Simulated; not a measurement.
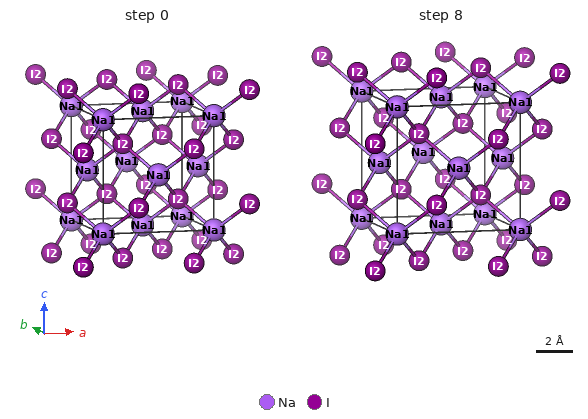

The structure of crystalline NaI (a generated structure, set up in F-43m) before (left) and after (right) a relaxation, at one scale.

Style: ball-and-stick. Shown: the conventional cell (4 times the calculation's cell), slightly off an axis. Lengths and directions refer to the drawn axes.

Case: cell and atoms relaxed from a first guess.

The calculation used DFT, PBE, PAW with the program's default frozen-core files, scalar-relativistic.

Input file:
```yaml
crystal:
  lattice:
    - [0.0, 3.2195088072, 3.2195088072]
    - [3.2195088072, 0.0, 3.2195088072]
    - [3.2195088072, 3.2195088072, 0.0]
  atoms:
    - { symbol: Na, position: [0.0, 0.0, 0.0] }
    - { symbol: I, position: [0.25, 0.25, 0.25] }
kpoints:
  mp_grid: { grid: [10, 10, 10] }
scf:
  occupations: { method: fermi_dirac, width: 0.05 }
hamiltonian:
  xc: pbe
  pseudopotentials: { kind: paw }
output:
  forces: true
  stress: true
relax:
  f_tol: 0.005
  max_steps: 80
  cell: {}
```

Question: Summarise the run.

Answer: No atom moves by more than 0.005 Å relative to the cell. Cell: a = b = c 6.439 → 7.163 Å (+11.2 %). Volume +37.7 %. Some distances before and after: Na1–I2 2.788 → 3.102 Å. The space group stays F-43m (No. 216). After 6 accepted moves (8 points after the start) the energy has fallen by 205 meV per atom. All forces vanish by symmetry, so only the cell relaxes. The pressure goes from 7.03 to 0.00 GPa. At 2 points the geometry stayed and the basis and grid were re-selected for the new cell (energy shift of 4.0 meV per atom at most each time). The run took roughly 40 core-seconds on a shared host.
